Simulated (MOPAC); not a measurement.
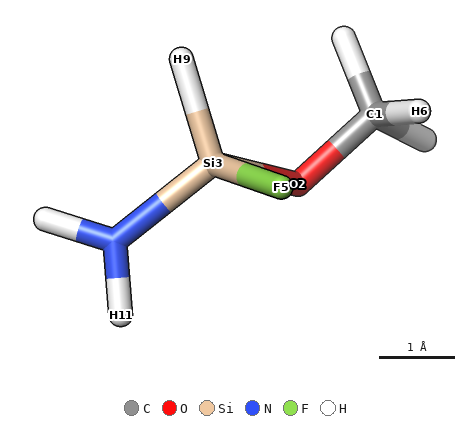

Fig. 1: The input geometry (stick view, seen at a tilt; atoms are numbered from 1 in the order of the input). Bond lengths as drawn: C–H 1.12 Å, C–O 1.39 Å, F–Si 1.62 Å, H–N 0.98 to 0.99 Å, H–Si 1.45 Å, N–Si 1.68 Å and O–Si 1.77 Å.

CH₆FNOSi: frequency calculation (part 1 of 3)

The run: frequency calculation of CH₆FNOSi. Method and program: AM1, closed shell (MOPAC 23.2.5).

The geometry was optimised with AM1.

### Input file (ch6fnosi.mop)
```
AM1 FORCE THERMO(200,600,200) THREADS=1 AUX(PRECISION=6)
CH6FNOSi

C -1.211011 1 1.434268 1 -0.276332 1
O -0.346193 1 0.457404 1 -0.755295 1
Si 0.374719 1 -0.569969 1 0.496591 1
N 1.179464 1 -1.849358 1 -0.238723 1
F 1.362899 1 0.461606 1 1.254410 1
H -0.691743 1 2.101214 1 0.461602 1
H -2.110047 1 0.968625 1 0.208079 1
H -1.536647 1 2.039923 1 -1.162792 1
H -0.653688 1 -1.039444 1 1.411752 1
H 0.925223 1 -2.795520 1 -0.143252 1
H 1.923928 1 -1.735351 1 -0.874194 1
```

Machine: 1 thread of Arm Neoverse N1, 16 GiB of memory available, shared host.

Command:
```bash
mopac ch6fnosi.mop
```

### The program's output
```
MOPAC v23.2.5
AM1 CALCULATION RESULTS

 *  AM1        - The AM1 Hamiltonian to be used
 *  FORCE      - FORCE CALCULATION SPECIFIED
 *  THREADS=1  - MULTI-THREADING NOT USED
 *  AUX        - OUTPUT AUXILIARY INFORMATION
 *  THERMO     - THERMODYNAMIC QUANTITIES TO BE CALCULATED
AM1 FORCE THERMO(200,600,200) THREADS=1 AUX(PRECISION=6)
 CH6FNOSi

   ATOM   CHEMICAL          X               Y               Z
  NUMBER   SYMBOL      (ANGSTROMS)     (ANGSTROMS)     (ANGSTROMS)

     1       C         -1.21101100  *   1.43426800  *  -0.27633200  *
     2       O         -0.34619300  *   0.45740400  *  -0.75529500  *
     3      Si          0.37471900  *  -0.56996900  *   0.49659100  *
     4       N          1.17946400  *  -1.84935800  *  -0.23872300  *
     5       F          1.36289900  *   0.46160600  *   1.25441000  *
     6       H         -0.69174300  *   2.10121400  *   0.46160200  *
     7       H         -2.11004700  *   0.96862500  *   0.20807900  *
     8       H         -1.53664700  *   2.03992300  *  -1.16279200  *
     9       H         -0.65368800  *  -1.03944400  *   1.41175200  *
    10       H          0.92522300  *  -2.79552000  *  -0.14325200  *
    11       H          1.92392800  *  -1.73535100  *  -0.87419400  *

          CARTESIAN COORDINATES

    NO.       ATOM           X           Y           Z

     1         C         -1.2110      1.4343     -0.2763
     2         O         -0.3462      0.4574     -0.7553
     3        Si          0.3747     -0.5700      0.4966
     4         N          1.1795     -1.8494     -0.2387
     5         F          1.3629      0.4616      1.2544
     6         H         -0.6917      2.1012      0.4616
     7         H         -2.1100      0.9686      0.2081
     8         H         -1.5366      2.0399     -1.1628
     9         H         -0.6537     -1.0394      1.4118
    10         H          0.9252     -2.7955     -0.1433
    11         H          1.9239     -1.7354     -0.8742

           Empirical Formula: C H6 N O Si F  =    11 atoms

      MOLECULAR POINT GROUP   :   C1

      RHF CALCULATION, NO. OF DOUBLY OCCUPIED LEVELS = 16

          HEAT OF FORMATION =    -187.939206 KCALS/MOLE

          CARTESIAN COORDINATE DERIVATIVES

   NUMBER  ATOM         X            Y            Z

     1       C      0.001089    -0.000333    -0.002696
     2       O     -0.000094     0.000203    -0.004125
     3      Si      0.000857    -0.000664     0.002549
     4       N     -0.004480    -0.003964    -0.001925
     5       F     -0.002869     0.003420     0.003351
     6       H      0.000667    -0.002527    -0.005350
     7       H      0.004786     0.003492    -0.004585
     8       H     -0.003677    -0.001890     0.009394
     9       H     -0.000672    -0.000486     0.001030
    10       H      0.003850     0.003418     0.005860
    11       H      0.000544    -0.000669    -0.003503

 DIPOLE           X         Y         Z       TOTAL
 POINT-CHG.     0.195     0.820     1.509     1.728
 HYBRID         0.666     0.018    -0.080     0.671
 SUM            0.860     0.839     1.428     1.866

          GRADIENT NORM =   0.01940

          MOLECULAR WEIGHT =   95.15

          ROTATIONAL CONSTANTS IN CM(-1)

          A =    0.20935517   B =    0.09807984   C =    0.07478881

           PRINCIPAL MOMENTS OF INERTIA IN UNITS OF 10**(-40)*GRAM-CM**2

          A =      133.7094   B =      285.4078   C =      374.2906

          ORIENTATION OF MOLECULE IN FORCE CALCULATION

    NO.       ATOM         X         Y         Z

     1          C      -1.8655   -1.1748    0.2383
     2          O      -0.4757   -1.1748    0.2383
     3         Si       0.2636    0.4364    0.2383
     4          N       1.9170    0.2823    0.4983
     5          F      -0.1078    0.9799   -1.2387
     6          H      -2.2655   -0.6109   -0.6454
     7          H      -2.2646   -0.7207    1.1840
     8          H      -2.1884   -2.2474    0.1744
     9          H      -0.3618    1.2736    1.2500
    10          H       2.3909    0.6285    1.2886
    11          H       2.5191   -0.2274   -0.0922

    FIRST DERIVATIVES WILL BE USED IN THE CALCULATION OF SECOND DERIVATIVES

          ESTIMATED TIME TO COMPLETE CALCULATION =        0.00 SECONDS

    FOR POINT-GROUP C1   THERE ARE   1 UNIQUE SYMMETRY FUNCTIONS.

 STEP:   1 TIME =     0.01 SECS, INTEGRAL =      0.01 TIME LEFT: 172799.99
 STEP:   2 TIME =     0.00 SECS, INTEGRAL =      0.01 TIME LEFT: 172799.99
 STEP:   3 TIME =     0.00 SECS, INTEGRAL =      0.01 TIME LEFT: 172799.99
 STEP:   4 TIME =     0.01 SECS, INTEGRAL =      0.02 TIME LEFT: 172799.98
 STEP:   5 TIME =     0.01 SECS, INTEGRAL =      0.02 TIME LEFT: 172799.98
 STEP:   6 TIME =     0.01 SECS, INTEGRAL =      0.03 TIME LEFT: 172799.97
 STEP:   7 TIME =     0.00 SECS, INTEGRAL =      0.03 TIME LEFT: 172799.97
 STEP:   8 TIME =     0.00 SECS, INTEGRAL =      0.03 TIME LEFT: 172799.97
 STEP:   9 TIME =     0.01 SECS, INTEGRAL =      0.04 TIME LEFT: 172799.96
 STEP:  10 TIME =     0.01 SECS, INTEGRAL =      0.05 TIME LEFT: 172799.95
 STEP:  11 TIME =     0.01 SECS, INTEGRAL =      0.05 TIME LEFT: 172799.95
 STEP:  12 TIME =     0.00 SECS, INTEGRAL =      0.05 TIME LEFT: 172799.95
 STEP:  13 TIME =     0.01 SECS, INTEGRAL =      0.06 TIME LEFT: 172799.94
 STEP:  14 TIME =     0.01 SECS, INTEGRAL =      0.07 TIME LEFT: 172799.93
 STEP:  15 TIME =     0.01 SECS, INTEGRAL =      0.08 TIME LEFT: 172799.92
 STEP:  16 TIME =     0.00 SECS, INTEGRAL =      0.08 TIME LEFT: 172799.92
 STEP:  17 TIME =     0.01 SECS, INTEGRAL =      0.09 TIME LEFT: 172799.91
 STEP:  18 TIME =     0.01 SECS, INTEGRAL =      0.09 TIME LEFT: 172799.91
 STEP:  19 TIME =     0.00 SECS, INTEGRAL =      0.09 TIME LEFT: 172799.91
 STEP:  20 TIME =     0.01 SECS, INTEGRAL =      0.10 TIME LEFT: 172799.90
 STEP:  21 TIME =     0.01 SECS, INTEGRAL =      0.11 TIME LEFT: 172799.89
 STEP:  22 TIME =     0.00 SECS, INTEGRAL =      0.11 TIME LEFT: 172799.89
 STEP:  23 TIME =     0.00 SECS, INTEGRAL =      0.11 TIME LEFT: 172799.89
 STEP:  24 TIME =     0.01 SECS, INTEGRAL =      0.12 TIME LEFT: 172799.88
 STEP:  25 TIME =     0.00 SECS, INTEGRAL =      0.12 TIME LEFT: 172799.88
 STEP:  26 TIME =     0.00 SECS, INTEGRAL =      0.12 TIME LEFT: 172799.88
 STEP:  27 TIME =     0.01 SECS, INTEGRAL =      0.12 TIME LEFT: 172799.88
 STEP:  28 TIME =     0.00 SECS, INTEGRAL =      0.12 TIME LEFT: 172799.88
 STEP:  29 TIME =     0.00 SECS, INTEGRAL =      0.12 TIME LEFT: 172799.88
 STEP:  30 TIME =     0.00 SECS, INTEGRAL =      0.12 TIME LEFT: 172799.88
 STEP:  31 TIME =     0.01 SECS, INTEGRAL =      0.13 TIME LEFT: 172799.87
 STEP:  32 TIME =     0.01 SECS, INTEGRAL =      0.14 TIME LEFT: 172799.86
 STEP:  33 TIME =     0.00 SECS, INTEGRAL =      0.14 TIME LEFT: 172799.86

(To convert to Hartree/Bohr^2, multiply by (10^(-21) x N x a0^2)/(4.184 x 627.51) =  0.0642)

           FORCE MATRIX IN MILLIDYNES/ANGSTROM

                  C  1       O  2      Si  3       N  4       F  5       H  6
 ------------------------------------------------------------------------------
     C    1  15.023435
     O    2   6.980868  11.139237
    Si    3   0.889621   3.603848  14.122409
     N    4   0.098995   0.457828   4.606589  14.785450
     F    5   0.102231   0.248447   8.362727   0.550344   8.950258
     H    6   4.346280   0.999892   0.055768   0.006614   0.006813   5.350306
     H    7   4.320099   1.006420   0.056530   0.006321   0.008061   0.532281
     H    8   4.400310   1.064651   0.049266   0.027058   0.019058   0.531516
     H    9   0.037476   0.205690   2.635112   0.309343   0.253580   0.004474
     H   10   0.020319   0.035191   0.511835   6.574383   0.045283   0.001513
     H   11   0.013512   0.031974   0.530443   6.534181   0.031284   0.001578

                  H  7       H  8       H  9       H 10       H 11
 ------------------------------------------------------------------
     H    7   5.332066
     H    8   0.532513   5.452747
     H    9   0.008899   0.004836   2.952077
     H   10   0.000910   0.005743   0.028334   7.228283
     H   11   0.002339   0.002917   0.042082   0.820409   7.191017

          HEAT OF FORMATION =    -187.939206 KCALS/MOLE

          ZERO POINT ENERGY      51.080 KCAL/MOL

           NORMAL COORDINATE ANALYSIS (Total motion = 1 Angstrom)

   Root No.       1         2         3         4         5         6         7         8

                 1 A       2 A       3 A       4 A       5 A       6 A       7 A       8 A

                  27.3      74.8     172.7     184.0     255.9     275.5     332.0     690.4

           1    0.0015    0.0019   -0.0059    0.0121   -0.0237   -0.0513   -0.0461    0.0114
           2    0.0114    0.0001    0.0730    0.0243    0.0041   -0.0473   -0.0392    0.0043
           3   -0.0868   -0.0212   -0.0089   -0.0037    0.0087   -0.0047    0.0016   -0.0001
           4    0.0015    0.0019   -0.0026    0.0135   -0.0195   -0.0525   -0.0470    0.0081
           5    0.0097   -0.0027   -0.0296   -0.0049   -0.0623    0.0347    0.0352    0.0181
           6    0.0809    0.0063   -0.0349   -0.0359    0.0736   -0.0380    0.0048   -0.0008
           7    0.0111    0.0017    0.0100    0.0055   -0.0133    0.0032    0.0555   -0.0043
           8    0.0056   -0.0028   -0.0328   -0.0003   -0.0587    0.0039   -0.0190   -0.0092
           9    0.0158    0.0053    0.0100    0.0047   -0.0299    0.0443   -0.0381   -0.0011
          10    0.0185    0.0041    0.0178    0.0010   -0.0022    0.0253    0.0453   -0.0241
          11   -0.0029   -0.0049    0.0639   -0.0077    0.0536    0.0461    0.0181   -0.0604
          12   -0.0371   -0.0107    0.0056    0.0191   -0.0267   -0.0526    0.0508    0.0324
          13   -0.0375   -0.0097   -0.0225   -0.0310    0.0581    0.0555   -0.0492   -0.0026
          14   -0.0247    0.0109   -0.0430   -0.0138    0.0846   -0.0368    0.0156    0.0030
          15    0.0164    0.0131    0.0147    0.0089    0.0022    0.0165    0.0030   -0.0014
          16    0.1049    0.0269    0.0233    0.0056    0.0454   -0.1100   -0.0817    0.0032
          17    0.0744   -0.2379    0.1070    0.0262    0.0377   -0.0852   -0.0723   -0.0031
          18   -0.0936   -0.1843   -0.0008    0.0003   -0.0012   -0.0010   -0.0018   -0.0012
          19   -0.1085   -0.0210    0.0487    0.0447   -0.0420   -0.0627   -0.0795    0.0047
          20   -0.0567    0.2589    0.1054    0.0419    0.0107   -0.0687   -0.0651   -0.0028
          21   -0.1005   -0.1551   -0.0011    0.0016   -0.0025    0.0002   -0.0011    0.0002
          22    0.0082    0.0016   -0.0908   -0.0120   -0.0731    0.0217    0.0267    0.0321
          23    0.0160   -0.0164    0.0993    0.0309    0.0213   -0.0718   -0.0634   -0.0027
          24   -0.1997    0.2609   -0.0047    0.0126   -0.0219    0.0125    0.0065    0.0006
          25    0.0551    0.0087   -0.0237    0.0142   -0.0506    0.0287    0.1018    0.0802
          26    0.0379   -0.0127   -0.0817    0.0290   -0.0885    0.0141    0.0061    0.1152
          27    0.0158    0.0181    0.0310   -0.0133   -0.0217    0.0468   -0.0206   -0.0487
          28    0.0498    0.0106   -0.0220    0.0565   -0.0035    0.0972   -0.0513    0.0342
          29    0.0173   -0.0153    0.0087    0.3179    0.2706    0.1497    0.0444    0.2685
          30   -0.0647   -0.0100    0.0543   -0.1571   -0.1208   -0.1422    0.1002   -0.1478
          31   -0.0081   -0.0008    0.0725   -0.0495    0.0223   -0.0162    0.1310    0.0864
          32   -0.0301    0.0025    0.1978   -0.2832   -0.0143    0.0184    0.0426    0.3239
          33   -0.0408   -0.0221   -0.0538    0.2053    0.0583   -0.0718    0.1197   -0.1822

   Root No.       9        10        11        12        13        14        15        16

                 9 A      10 A      11 A      12 A      13 A      14 A      15 A      16 A

                 728.8     760.2     789.5     909.7     972.6    1166.3    1193.1    1222.3

           1   -0.0071    0.0240   -0.0246   -0.0032    0.0085    0.0037    0.0004   -0.0029
           2   -0.0069    0.0131   -0.0172   -0.0040    0.0130   -0.0181   -0.0050    0.0788
           3   -0.0011    0.0002    0.0008   -0.0003   -0.0002   -0.0019   -0.0765   -0.0040
           4   -0.0021    0.0144   -0.0172   -0.0025    0.0114   -0.0013   -0.0011    0.0043
           5   -0.0508    0.0557   -0.0762   -0.0118    0.0313    0.0048    0.0022   -0.0446
           6   -0.0109    0.0033    0.0047   -0.0014   -0.0010    0.0036    0.0347    0.0016
           7   -0.0116   -0.0188    0.0087   -0.0010   -0.1156   -0.0754    0.0007   -0.0016
           8    0.0056   -0.0247    0.0627    0.0234   -0.0288    0.0579   -0.0005    0.0078
           9    0.0080   -0.0052    0.0015    0.0112    0.0233   -0.1549    0.0013   -0.0058
          10   -0.0001   -0.0319    0.0205    0.0175    0.2005    0.0625   -0.0004    0.0004
          11    0.0186   -0.0014   -0.0213   -0.0350   -0.0176   -0.0050   -0.0001   -0.0005
          12   -0.0150   -0.0247    0.0214   -0.0488    0.0329    0.0270    0.0001   -0.0003
          13    0.0068    0.0117   -0.0040    0.0039   -0.0179    0.0535   -0.0003    0.0024
          14    0.0052   -0.0094    0.0008   -0.0055    0.0227   -0.0774    0.0007   -0.0033
          15    0.0043    0.0002   -0.0362    0.0138   -0.0637    0.2107   -0.0016    0.0087
          16    0.0140    0.0030    0.0103    0.0020   -0.0020    0.0335   -0.3349   -0.2255
          17    0.0123   -0.0057    0.0110    0.0039   -0.0037    0.0344    0.0124   -0.1559
          18    0.0009   -0.0026    0.0015    0.0019   -0.0046    0.0114    0.1195   -0.0279
          19    0.0225    0.0046   -0.0069    0.0024    0.0065    0.0442    0.3797   -0.1535
          20    0.0157   -0.0070    0.0108    0.0046   -0.0040    0.0402    0.0157   -0.1644
          21    0.0009    0.0017   -0.0041   -0.0014    0.0055   -0.0073    0.1093    0.0333
          22   -0.0702    0.0808   -0.1153   -0.0253    0.0723   -0.1014   -0.0373    0.3337
          23    0.0138   -0.0056    0.0128    0.0037   -0.0077    0.0233   -0.0010   -0.0625
          24    0.0064   -0.0023   -0.0011   -0.0003   -0.0015   -0.0042    0.1231    0.0149
          25    0.3931    0.2457    0.1400   -0.1963    0.0046    0.0639   -0.0009    0.0059
          26    0.3928   -0.1607   -0.2368    0.0010    0.0340   -0.0517   -0.0018    0.0051
          27   -0.0578    0.2729    0.3239   -0.1000    0.0337    0.0131    0.0018    0.0009
          28   -0.0944   -0.1821    0.0402   -0.2706    0.2038    0.1494    0.0001   -0.0023
          29   -0.0462    0.0401    0.0875    0.1032   -0.0315   -0.0017    0.0009   -0.0024
          30    0.0734    0.0529   -0.0376    0.0763    0.0329   -0.0360   -0.0006    0.0018
          31    0.0496    0.0809    0.0467    0.2778    0.2039    0.0099   -0.0005    0.0015
          32   -0.0126   -0.0139    0.0641    0.0572   -0.0211    0.0113    0.0008    0.0005
          33    0.0674    0.1096   -0.0231    0.1553    0.0475   -0.0412   -0.0007    0.0005

   Root No.      17        18        19        20        21        22        23        24

                17 A      18 A      19 A      20 A      21 A      22 A      23 A      24 A

                1365.7    1369.1    1433.6    1476.3    1728.5    2249.0    3030.0    3046.8
```

The MOPAC run behind this (11 atoms in its input) took 0.24 s on one thread of Arm Neoverse N1. The machine was shared with other jobs.
